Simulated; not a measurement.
# AlCd2O: a trial structure relaxed, part 2 of 3

The task: take a trial cell of AlCd2O to zero force and stress.

DFT PBE, scalar-relativistic, plane waves, PAW. The steps go on from the part before.

### 4 A loose first relaxation

input.yaml reads:

```yaml
crystal:
  lattice:
    - [3.41722612, 0.0, 0.0]
    - [0.0, 3.41722612, 0.0]
    - [0.0, 0.0, 3.77230517]
  atoms:
    - { symbol: Al, position: [0.0, 0.0, 0.5] }
    - { symbol: Cd, position: [0.5, 0.5, 0.0] }
    - { symbol: Cd, position: [0.0, 0.0, 0.0] }
    - { symbol: O, position: [0.5, 0.5, 0.5] }
basis:
  ecutwfc: 420
kpoints:
  mp_grid: { grid: [6, 6, 4] }
hamiltonian:
  xc: pbe
scf:
  occupations: { method: gaussian, width: 0.1 }
  lower_state_search: "off"
output:
  forces: true
  stress: true
  eigenvalues: true
relax:
  adjacent_minimum: "off"
  f_tol: 0.04
  max_steps: 70
  cell: { stress_tol: 0.4 }
```

Started as:

```bash
$ dft run input.yaml --threads 1 --pin off --max-ram 2048MiB --backend cpu --events-out ev --progress --plain --runs-dir out
```

Standard output:

```text
Warning: RAYON_NUM_THREADS=1 ignored (pool sized by the plan → 1); use --threads N
Engine: dft, aarch64-unknown-linux-gnu
Pseudopotentials: kind: paw
Pseudopotential: Al, paw, valence charge 3, recommended cutoff 420 eV (normal), Al.paw
Pseudopotential: Cd, paw, valence charge 20, recommended cutoff 420 eV (normal), Cd.paw
Pseudopotential: O, paw, valence charge 6, recommended cutoff 420 eV (normal), O.paw
Functional definition: PBE
  parameter kappa = 0.804
  parameter beta = 0.06672455060314922
  exchange = pbe_x(kappa = kappa, mu = beta*pi^2/3)
  correlation = pbe_c(beta = beta)
Crystal: 4 atoms, lattice volume = 44.051 Å³
Basis set: ecut = 420 eV, 865 PW (Γ), exchange–correlation on 48×48×54 points (8 copies of the dense FFT grid, shifted against one another)
Bands: 30, of which v1, the nominal top of the filled ones, is band 25 counted from 1 (24 counted from 0)
Symmetry: 16 space group operations
Space group: P4/mmm (ITA 123), of the structure as read, at distance tolerance 3.5e-5 Å
k-points: 30 of 144
Non-local potential: Al, projectors of the file, l = 0: 2, l = 1: 2, l = 2: 1
Non-local potential: Cd, projectors of the file, l = 0: 3, l = 1: 2, l = 2: 2, l = 3: 1
Non-local potential: O, projectors of the file, l = 0: 2, l = 1: 2, l = 2: 1
PAW form: soft (Blöchl's): semilocal exchange-correlation on the pseudo side does not see the compensation charge
PAW one-centre angular grid: Al, 110 points (default); XC on 64 Gauss nodes
PAW one-centre angular grid: Cd, 590 points (default); XC on 64 Gauss nodes
PAW one-centre angular grid: O, 110 points (default); XC on 64 Gauss nodes
Initial density: superposition of atomic densities (neutral atoms: chi_scale 0, normalization atom), corrected by the library's trained network
Initial wavefunctions: pseudopotential atomic-orbital guess
Functional: x = pbe(κ = 0.804, μ = 0.2195149727645171), c = pbe(β = 0.06672455060314922)
SCF iter   1: F=—  HF=-17598.933816 eV  |F-HF|=—  |Δ(HF+E_count)|=         —  Δρ=2.32e-2  dr2=3.45e-1  ethr=1.77e-3  ⟨swp⟩=5.7  Hψ=3657  notcnv=0
preconditioner: auto → Resta (q_TF=auto, 2.777 Å⁻¹)  ε∞=5.4  [insulator: Δε(μ)=0.116 eV  Ē_g=15.292 eV  σ=0.100 eV  W_gap=0.52  n_scr=18 (ndim 8)  ℏωp=32.1 eV  f_vac=0.000  D(μ)=0.72/eV (n_scr^D=2)  ε∞_Penn≈5.4]
SCF iter   2: F=—  HF=-17598.871791 eV  |F-HF|=—  |Δ(HF+E_count)|=   6.20e-2  Δρ=9.51e-3  dr2=7.75e-2  ethr=7.05e-4  ⟨swp⟩=2.0  Hψ=1254  notcnv=0  defer=32
preconditioner: auto → Kerker (q_TF=auto, 2.777 Å⁻¹)  [metal: Δε(μ)=0.042 eV  Ē_g=15.299 eV  σ=0.100 eV  W_gap=0.23  n_scr=18 (ndim 8)  ℏωp=32.1 eV  f_vac=0.000  D(μ)=1.25/eV (n_scr^D=6)]
SCF iter   3: F=—  HF=-17598.851945 eV  |F-HF|=—  |Δ(HF+E_count)|=   1.98e-2  Δρ=2.69e-3  dr2=4.37e-3  ethr=1.58e-4  ⟨swp⟩=2.0  Hψ=1057  notcnv=0  defer=32
SCF iter   4: F=—  HF=-17598.850144 eV  |F-HF|=—  |Δ(HF+E_count)|=   1.80e-3  Δρ=7.45e-4  dr2=2.63e-4  ethr=8.92e-6  ⟨swp⟩=2.0  Hψ=1165  notcnv=0  defer=31
SCF iter   5: F=—  HF=-17598.850072 eV  |F-HF|=—  |Δ(HF+E_count)|=   7.26e-5  Δρ=2.65e-4  dr2=2.07e-5  ethr=5.36e-7  ⟨swp⟩=2.0  Hψ=1337  notcnv=0  defer=31
SCF iter   6: F=—  HF=-17598.849807 eV  |F-HF|=—  |Δ(HF+E_count)|=   2.65e-4  Δρ=6.29e-5  dr2=1.74e-6  ethr=4.22e-8  ⟨swp⟩=2.0  Hψ=1363  notcnv=0  defer=31
SCF iter   7: F=-17598.849807 eV  HF=-17598.849807 eV  |F-HF|=9.55e-9  |Δ(HF+E_count)|=   4.00e-8  Δρ=1.56e-5  dr2=8.77e-8  ethr=2.04e-10  ⟨swp⟩=7.0  Hψ=3941  notcnv=0
SCF 1 converged in 7 iterations: F = -17598.849807 eV  dr2 = 8.77e-8
relax step   1: F+E_penalty+E_count = -17598.84980726 eV  Δ(F+E_penalty+E_count) = +0.000e0 eV  max|allowed force component| = 7.613e-29 eV/Å  Δτ_max = 0.0000 Å  P = +163.908 GPa  Ω = 44.051 Å³  (7 SCF iters, dr2 threshold 1.00e-7 eV, accepted)
Crystal: 4 atoms, lattice volume = 47.721 Å³
Basis set: ecut = 420 eV, 945 PW (Γ), exchange–correlation on 48×48×54 points (8 copies of the dense FFT grid, shifted against one another)
Initial density: handed on by an earlier stage of this run
Initial wavefunctions: those handed on with the density
iter 1 solved again at ethr=7.03e-5 eV; its pass at ethr=3.10e-3 eV (dr2=3.45e-2 eV) is discarded
SCF iter   1: F=—  HF=-17603.112125 eV  |F-HF|=—  |Δ(HF+E_count)|=         —  Δρ=1.01e-2  dr2=3.45e-2  ethr=7.03e-5  ⟨swp⟩=1.1  Hψ=4398  notcnv=0
preconditioner: auto → Kerker (q_TF=auto, 2.740 Å⁻¹)  [metal: Δε(μ)=0.066 eV  Ē_g=14.617 eV  σ=0.100 eV  W_gap=0.33  n_scr=18 (ndim 8)  ℏωp=30.9 eV  f_vac=0.000  D(μ)=1.43/eV (n_scr^D=6)]
SCF iter   2: F=—  HF=-17603.102108 eV  |F-HF|=—  |Δ(HF+E_count)|=   1.00e-2  Δρ=4.95e-3  dr2=1.03e-2  ethr=7.03e-5  ⟨swp⟩=1.9  Hψ=981  notcnv=0
SCF iter   3: F=—  HF=-17603.098922 eV  |F-HF|=—  |Δ(HF+E_count)|=   3.19e-3  Δρ=1.15e-3  dr2=9.94e-4  ethr=2.10e-5  ⟨swp⟩=2.0  Hψ=1396  notcnv=0
SCF iter   4: F=—  HF=-17603.098776 eV  |F-HF|=—  |Δ(HF+E_count)|=   1.46e-4  Δρ=2.88e-4  dr2=5.24e-5  ethr=2.03e-6  ⟨swp⟩=2.7  Hψ=1331  notcnv=0
SCF iter   5: F=—  HF=-17603.098363 eV  |F-HF|=—  |Δ(HF+E_count)|=   4.13e-4  Δρ=1.02e-4  dr2=4.66e-6  ethr=1.07e-7  ⟨swp⟩=2.0  Hψ=1392  notcnv=0
SCF iter   6: F=-17603.098362 eV  HF=-17603.098362 eV  |F-HF|=1.81e-7  |Δ(HF+E_count)|=   1.40e-6  Δρ=2.68e-5  dr2=3.44e-7  ethr=8.16e-10  ⟨swp⟩=4.0  Hψ=3770  notcnv=0
SCF 2 converged in 6 iterations: F = -17603.098362 eV  dr2 = 3.44e-7
relax step   2: F+E_penalty+E_count = -17603.09836177 eV  Δ(F+E_penalty+E_count) = -4.249e0 eV  max|allowed force component| = 6.903e-30 eV/Å  Δτ_max = 0.0000 Å  P = +112.746 GPa  Ω = 47.721 Å³  energy of the carried Pulay correction = -8.254e-3 eV  (6 SCF iters, dr2 threshold 4.00e-7 eV, accepted)
Crystal: 4 atoms, lattice volume = 51.606 Å³
Basis set: ecut = 420 eV, 985 PW (Γ), exchange–correlation on 48×48×54 points (8 copies of the dense FFT grid, shifted against one another)
iter 1 solved again at ethr=5.45e-5 eV; its pass at ethr=3.10e-3 eV (dr2=2.67e-2 eV) is discarded
SCF iter   1: F=—  HF=-17606.087342 eV  |F-HF|=—  |Δ(HF+E_count)|=         —  Δρ=8.36e-3  dr2=2.76e-2  ethr=5.45e-5  ⟨swp⟩=1.0  Hψ=4401  notcnv=0
preconditioner: auto → Kerker (q_TF=auto, 2.705 Å⁻¹)  [metal: Δε(μ)=0.017 eV  Ē_g=13.969 eV  σ=0.100 eV  W_gap=0.10  n_scr=18 (ndim 8)  ℏωp=29.7 eV  f_vac=0.000  D(μ)=2.34/eV (n_scr^D=18)]
SCF iter   2: F=—  HF=-17606.079245 eV  |F-HF|=—  |Δ(HF+E_count)|=   8.10e-3  Δρ=4.15e-3  dr2=8.65e-3  ethr=5.45e-5  ⟨swp⟩=1.8  Hψ=961  notcnv=0
SCF iter   3: F=—  HF=-17606.076532 eV  |F-HF|=—  |Δ(HF+E_count)|=   2.71e-3  Δρ=9.98e-4  dr2=9.07e-4  ethr=1.77e-5  ⟨swp⟩=2.0  Hψ=1393  notcnv=0
SCF iter   4: F=—  HF=-17606.076419 eV  |F-HF|=—  |Δ(HF+E_count)|=   1.13e-4  Δρ=3.48e-4  dr2=7.46e-5  ethr=1.85e-6  ⟨swp⟩=2.7  Hψ=1390  notcnv=0
SCF iter   5: F=—  HF=-17606.075975 eV  |F-HF|=—  |Δ(HF+E_count)|=   4.44e-4  Δρ=1.06e-4  dr2=4.98e-6  ethr=1.52e-7  ⟨swp⟩=2.0  Hψ=1364  notcnv=0
SCF iter   6: F=-17606.075974 eV  HF=-17606.075974 eV  |F-HF|=1.01e-7  |Δ(HF+E_count)|=   9.05e-7  Δρ=2.41e-5  dr2=2.66e-7  ethr=8.16e-10  ⟨swp⟩=3.9  Hψ=4301  notcnv=0
SCF 3 converged in 6 iterations: F = -17606.075974 eV  dr2 = 2.66e-7
relax step   3: F+E_penalty+E_count = -17606.07597362 eV  Δ(F+E_penalty+E_count) = -2.978e0 eV  max|allowed force component| = 9.664e-30 eV/Å  Δτ_max = 0.0000 Å  P = +75.225 GPa  Ω = 51.606 Å³  energy of the carried Pulay correction = -1.629e-2 eV  (6 SCF iters, dr2 threshold 4.00e-7 eV, accepted)
[... from here on, the SCF cycles and remarks between the steps are left out ...]
relax step   4: F+E_penalty+E_count = -17608.20216322 eV  Δ(F+E_penalty+E_count) = -2.126e0 eV  max|allowed force component| = 2.219e-31 eV/Å  Δτ_max = 0.0000 Å  P = +44.997 GPa  Ω = 56.283 Å³  energy of the carried Pulay correction = -2.518e-2 eV  (7 SCF iters, dr2 threshold 4.00e-7 eV, accepted)
relax step   5: F+E_penalty+E_count = -17609.45129438 eV  Δ(F+E_penalty+E_count) = -1.249e0 eV  max|allowed force component| = 2.367e-30 eV/Å  Δτ_max = 0.0000 Å  P = +22.383 GPa  Ω = 61.234 Å³  energy of the carried Pulay correction = -3.373e-2 eV  (7 SCF iters, dr2 threshold 4.00e-7 eV, accepted)
relax step   6: F+E_penalty+E_count = -17609.96440640 eV  Δ(F+E_penalty+E_count) = -5.131e-1 eV  max|allowed force component| = 7.297e-30 eV/Å  Δτ_max = 0.0000 Å  P = +5.118 GPa  Ω = 66.045 Å³  energy of the carried Pulay correction = -4.128e-2 eV  (7 SCF iters, dr2 threshold 4.00e-7 eV, accepted)
relax step   7: F+E_penalty+E_count = -17609.99809493 eV  Δ(F+E_penalty+E_count) = -3.369e-2 eV  max|allowed force component| = 5.103e-29 eV/Å  Δτ_max = 0.0000 Å  P = -0.300 GPa  Ω = 67.636 Å³  energy of the carried Pulay correction = -4.361e-2 eV  (6 SCF iters, dr2 threshold 4.00e-7 eV, accepted)
relax step   8: F+E_penalty+E_count = -17610.66632703 eV  Δ(F+E_penalty+E_count) = -6.682e-1 eV  max|allowed force component| = 5.690e-29 eV/Å  Δτ_max = 0.0000 Å  P = +11.037 GPa  Ω = 67.636 Å³  stress off target by 2.17e1 GPa  SCF on the basis re-selected at this cell (its energy is not comparable with the rows above)  (8 SCF iters)
relax step   9: F+E_penalty+E_count = -17610.90556527 eV  Δ(F+E_penalty+E_count) = -2.392e-1 eV  max|allowed force component| = 2.849e-29 eV/Å  Δτ_max = 0.0000 Å  P = +5.074 GPa  Ω = 71.288 Å³  energy of the carried Pulay correction = -6.541e-3 eV  (7 SCF iters, dr2 threshold 4.00e-7 eV, accepted)
relax step  10: F+E_penalty+E_count = -17611.00481804 eV  Δ(F+E_penalty+E_count) = -9.925e-2 eV  max|allowed force component| = 3.787e-29 eV/Å  Δτ_max = 0.0000 Å  P = +1.089 GPa  Ω = 74.750 Å³  energy of the carried Pulay correction = -1.534e-2 eV  (7 SCF iters, dr2 threshold 4.00e-7 eV, accepted)
relax step  11: F+E_penalty+E_count = -17611.03157740 eV  Δ(F+E_penalty+E_count) = -2.676e-2 eV  max|allowed force component| = 1.026e-29 eV/Å  Δτ_max = 0.0000 Å  P = -0.896 GPa  Ω = 76.412 Å³  energy of the carried Pulay correction = -2.056e-2 eV  (6 SCF iters, dr2 threshold 4.00e-7 eV, accepted)
relax step  12: F+E_penalty+E_count = -17611.04098368 eV  Δ(F+E_penalty+E_count) = -9.406e-3 eV  max|allowed force component| = 5.059e-29 eV/Å  Δτ_max = 0.0000 Å  P = +0.178 GPa  Ω = 75.044 Å³  energy of the carried Pulay correction = -1.612e-2 eV  (6 SCF iters, dr2 threshold 4.00e-7 eV, accepted)
relax step  13: F+E_penalty+E_count = -17611.06579268 eV  Δ(F+E_penalty+E_count) = -2.481e-2 eV  max|allowed force component| = 1.024e-28 eV/Å  Δτ_max = 0.0000 Å  P = +0.325 GPa  Ω = 75.044 Å³  stress off target by 9.38e-1 GPa  SCF on the basis re-selected at this cell (its energy is not comparable with the rows above)  (6 SCF iters)
relax step  14: F+E_penalty+E_count = -17611.06755338 eV  Δ(F+E_penalty+E_count) = -1.761e-3 eV  max|allowed force component| = 7.174e-30 eV/Å  Δτ_max = 0.0000 Å  P = +0.032 GPa  Ω = 75.375 Å³  energy of the carried Pulay correction = -4.392e-4 eV  (6 SCF iters, dr2 threshold 4.00e-7 eV, accepted)
iter 1 solved again at ethr=1.03e-7 eV; its pass at ethr=3.10e-3 eV (dr2=5.03e-5 eV) is discarded
SCF iter   1: F=—  HF=-17611.068055 eV  |F-HF|=—  |Δ(HF+E_count)|=         —  Δρ=4.65e-5  dr2=1.87e-7  ethr=1.03e-7  ⟨swp⟩=3.0  Hψ=5666  notcnv=0
preconditioner: auto → Kerker (q_TF=auto, 2.539 Å⁻¹)  [metal: Δε(μ)=0.052 eV  Ē_g=11.384 eV  σ=0.100 eV  W_gap=0.28  n_scr=20 (ndim 8)  ℏωp=24.6 eV  f_vac=0.000  D(μ)=2.92/eV (n_scr^D=28)]
SCF iter   2: F=—  HF=-17611.068055 eV  |F-HF|=—  |Δ(HF+E_count)|=   9.05e-8  Δρ=2.40e-5  dr2=4.57e-8  ethr=3.81e-10  ⟨swp⟩=2.0  Hψ=1405  notcnv=0
SCF iter   3: F=—  HF=-17611.068057 eV  |F-HF|=—  |Δ(HF+E_count)|=   2.05e-6  Δρ=2.79e-6  dr2=2.79e-9  ethr=9.33e-11  ⟨swp⟩=2.0  Hψ=1393  notcnv=0
iter 4 did not close the SCF: its close was put off for the readings that it lacked (scf_convergence_deferred on its scf_iter line)
SCF iter   4: F=-17611.068057 eV  HF=-17611.068057 eV  |F-HF|=2.22e-10  |Δ(HF+E_count)|=   1.68e-8  Δρ=7.32e-7  dr2=7.25e-10  ethr=5.70e-12  ⟨swp⟩=2.0  Hψ=1354  notcnv=0
iter 5 did not close the SCF: its close was put off for the readings that it lacked (scf_convergence_deferred on its scf_iter line)
SCF iter   5: F=-17611.068057 eV  HF=-17611.068057 eV  |F-HF|=0.00e0  |Δ(HF+E_count)|=  2.55e-11  Δρ=2.88e-7  dr2=9.28e-11  ethr=1.48e-12  ⟨swp⟩=2.0  Hψ=998  notcnv=0
SCF iter   6: F=-17611.068057 eV  HF=-17611.068057 eV  |F-HF|=3.64e-12  |Δ(HF+E_count)|=  2.55e-11  Δρ=1.15e-7  dr2=1.00e-11  ethr=1.00e-12  ⟨swp⟩=2.0  Hψ=2358  notcnv=0
SCF 15 converged in 6 iterations: F = -17611.068057 eV  dr2 = 1.00e-11
relax step  15: F+E_penalty+E_count = -17611.06805747 eV  Δ(F+E_penalty+E_count) = -5.041e-4 eV  max|allowed force component| = 6.311e-30 eV/Å  Δτ_max = 0.0000 Å  P = +0.032 GPa  Ω = 75.375 Å³  stress off target by 3.03e-1 GPa  SCF on the basis re-selected at this cell (its energy is not comparable with the rows above)  (6 SCF iters)
basis re-selected at this cell: Δ(F+E_penalty+E_count) = -5.041e-4 eV, ΔP = +0.000 GPa vs the last step (what re-selecting the basis moved, of the pressure what is left beyond the Pulay correction that the steps carried, after the strain that the cell walked since its last selection, with what the two solves' SCF thresholds leave and, on support functions, any second-order correction that the steps lacked; it is no measure of the basis error at this ecutwfc). This SCF's stress stands 3.03e-1 GPa from its target on what of the cell is left free (relax.cell.stress_tol is 4.00e-1 GPa) and its largest allowed force component is 6.31e-30 eV/Å (relax.f_tol is 4.00e-2 eV/Å): within both
SCF converged after 6 iterations
Free energy (F): -17611.068057 eV
Harris-Foulkes:  -17611.068057 eV  (|F-HF|=3.64e-12)
Internal energy: -17611.053465 eV  (E = F + TS)
E sigma→0 (E₀):  -17611.060761 eV
Entropy (-TS):   -0.014592 eV (-3.648 meV/atom)
Fermi energy:    9.842159 eV
--- Per-component energies (eV) ---
  E_band       = -939.915172
  E_kinetic    = 1200.160481
  E_local      = -8494.025338  (includes V_loc(G=0)·N_el)
  E_nonlocal   = 121.307523
  E_hartree    = 3954.652251
  E_xc         = -466.119340
  E_vxc        = -565.287220  (∫ρ·V_xc dr)
  E_paw        = -8786.136259  (= ΣΔE_a)
  E_vpaw       = -1111.377202  (= ΣTr[D̂ρ^β])
  E_aug_tail   = 0.002309  (compensation charges beyond the density's cutoff)
  E_ewald      = -5140.895092
  E_smearing   = -0.014592  (= −TS)
  E_closure    = 0.000000  (closes the sum)
  Σ components = -17611.068057   (vs F -17611.068057, Δ=0.00e0)
--- Forces (eV/Å), atoms counted from 1 ---
  atom   1  Al     0.00000000     0.00000000     0.00000000
  atom   2  Cd     0.00000000     0.00000000     0.00000000
  atom   3  Cd    -0.00000000     0.00000000     0.00000000
  atom   4  O      0.00000000     0.00000000     0.00000000
  max |Σ_I F_I| component: 6.31e-30 eV/Å
--- Stress (GPa, compression-positive) ---
       -0.103351       0.000000       0.000000
        0.000000      -0.103351       0.000000
        0.000000       0.000000       0.303299
  P = ⅓ Tr σ = 0.0322 GPa (0.322 kbar)
--- Band table (eV; the first three rows and the last of 30) ---
  k-point 0: bands = ["-93.4026", "-92.8068", "-54.4528", "-54.4528", "-54.4382", "-53.9222", "-53.9222", "-53.7426", "-6.6287", "-0.6143", "-0.3045", "-0.1389", "0.5638", "0.5638", "1.2763", "1.6772", "1.6772", "1.9473", "2.6071", "3.0078", "6.2240", "7.7526", "7.7526", "8.8320", "10.1959", "13.1569", "13.1569", "15.9082", "16.6281", "17.5216"]
  k-point 1: bands = ["-93.4026", "-92.8068", "-54.4528", "-54.4528", "-54.4383", "-53.9222", "-53.9222", "-53.7426", "-6.6088", "-0.6141", "-0.3037", "-0.1367", "0.5572", "0.5572", "1.3569", "1.6746", "1.6746", "1.9473", "2.6071", "2.7863", "5.8709", "7.8311", "7.8311", "8.7675", "11.5832", "13.0941", "13.0941", "15.9915", "16.5824", "16.8749"]
  k-point 2: bands = ["-93.4026", "-92.8068", "-54.4528", "-54.4528", "-54.4383", "-53.9222", "-53.9222", "-53.7426", "-6.5885", "-0.6139", "-0.3028", "-0.1349", "0.5508", "0.5508", "1.4356", "1.6720", "1.6720", "1.9473", "2.6071", "2.6080", "5.4986", "7.9127", "7.9127", "8.9261", "13.0203", "13.0203", "14.1279", "14.1564", "16.0955", "16.4698"]
  k-point 29: bands = ["-93.4023", "-92.8069", "-54.4571", "-54.4571", "-54.4379", "-53.9203", "-53.9203", "-53.7426", "-6.3982", "-0.1566", "-0.1136", "0.2904", "0.2904", "0.9483", "1.1974", "1.3575", "1.7513", "1.7513", "1.7879", "6.7399", "6.7399", "6.9472", "7.4194", "8.4669", "8.5327", "8.5327", "12.1767", "14.5001", "14.5001", "15.6956"]
--- Relaxed structure (12 steps of the walk, 12 accepted, 3 SCFs on fresh bases) ---
  F+E_penalty+E_count = -17611.06805747 eV   max|allowed force component| = 6.311e-30 eV/Å   (the final SCF, on the basis selected at the relaxed cell)
  cell:  # Å, volume = 75.3749 Å³
    - [3.769846148908988, 4.192875528109635e-34, 0.0]
    - [1.164687646697121e-33, 3.769846148908988, 0.0]
    - [0.0, 0.0, 5.303706802364805]
  atoms:
    - { symbol: Al, position: [1.2504065622789443e-36, -6.5014261422481555e-37, 0.5] }
    - { symbol: Cd, position: [0.5, 0.5, 0.0] }
    - { symbol: Cd, position: [6.740499749066277e-36, 6.5702243024835855e-37, 0.0] }
    - { symbol: O, position: [0.5, 0.5, 0.5] }
```

Wall time 45 s (1 thread of Arm Neoverse V1, shared host); peak memory 0.36 GiB.

The steps of the relaxation:

| step | E - E(step 1) (eV/cell) | largest force component (eV/Å) | pressure (GPa) | volume (Å³) |
| --- | --- | --- | --- | --- |
| 1 | 0.0000 | 0.0000 | 163.91 | 44.05 |
| 2 | -4.2486 | 0.0000 | 112.75 | 47.72 |
| 3 | -7.2262 | 0.0000 | 75.22 | 51.61 |
| 4 | -9.3524 | 0.0000 | 45.00 | 56.28 |
| 5 | -10.6015 | 0.0000 | 22.38 | 61.23 |
| 6 | -11.1146 | 0.0000 | 5.12 | 66.05 |
| 7 | -11.1483 | 0.0000 | -0.30 | 67.64 |
| 8 | -11.8165 | 0.0000 | 11.04 | 67.64 |
| 9 | -12.0558 | 0.0000 | 5.07 | 71.29 |
| 10 | -12.1550 | 0.0000 | 1.09 | 74.75 |
| 11 | -12.1818 | 0.0000 | -0.90 | 76.41 |
| 12 | -12.1912 | 0.0000 | 0.18 | 75.04 |
| 13 | -12.2160 | 0.0000 | 0.32 | 75.04 |
| 14 | -12.2177 | 0.0000 | 0.03 | 75.37 |
| 15 | -12.2183 | 0.0000 | 0.03 | 75.37 |

Step 1 is the start. Steps 8, 13, 15 each repeat the geometry before them on a plane-wave basis chosen anew, so the energy can jump there without any move.

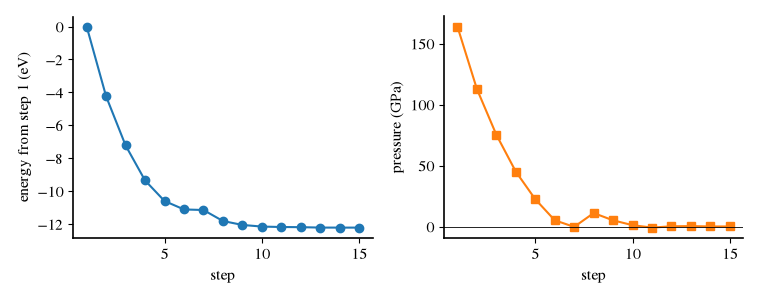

Energy and pressure along the relaxation.

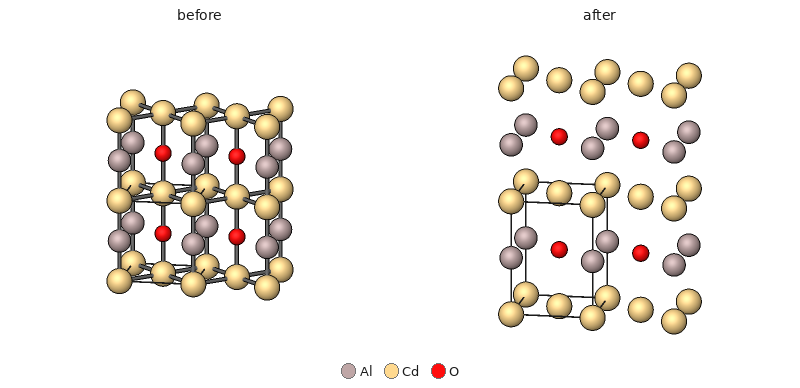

The structure before (left) and after (right) the relaxation, drawn at the same scale.

|  | before | after | change |
| --- | --- | --- | --- |
| a (Å) | 3.417 | 3.770 | +10.3 % |
| b (Å) | 3.417 | 3.770 | +10.3 % |
| c (Å) | 3.772 | 5.304 | +40.6 % |
| volume (Å³/atom) | 11.01 | 18.84 | +71.1 % |
| shortest distance (Å) | 1.886 | 2.652 | +40.6 % |
| space group (0.01 Å) | P4/mmm | P4/mmm | same |

Forces and stress were held to the start's 16 operations: a distortion of lower symmetry was not tested.

[end of part 2 of 3]
